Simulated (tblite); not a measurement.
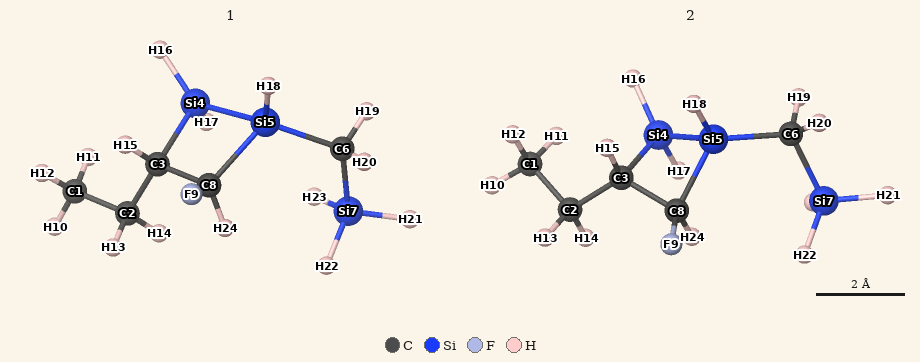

Two geometries of C₅H₁₅FSi₃, drawn at one scale. One is the start of a relaxation, the other its converged end. The picture is a ball-and-stick view, seen face on.

These are results of GFN2-xTB geometry optimisation, gas phase in tblite, not measurements. 

### Which of the two is the end point?

Structure 1 is the relaxed one. The largest move after the best rigid fit is that of F9, 1.44 Å. Largest moves by element: F 1.44 Å, H 1.15 Å, C 0.86 Å, Si 0.79 Å. Some distances before and after: C3–Si5 2.328 → 2.712 Å, Si4–Si5 2.230 → 2.329 Å, Si5–C8 1.847 → 1.946 Å, Si5–C6 1.826 → 1.906 Å. Bond angles that change, for instance: C3–C8–Si5 87.8° → 101.5°, Si4–Si5–C6 110.1° → 122.2°, H16–Si4–H17 117.5° → 106.2°. Among other motions, torsion angles change about C3–C8 by about 35°, C3–Si4 by about 30°, C6–Si7 by about 30°. After 160 geometry steps the energy has fallen by 45.4 kcal/mol. Cost: 3.6 s on 1 thread of Arm Neoverse N1 (shared host).
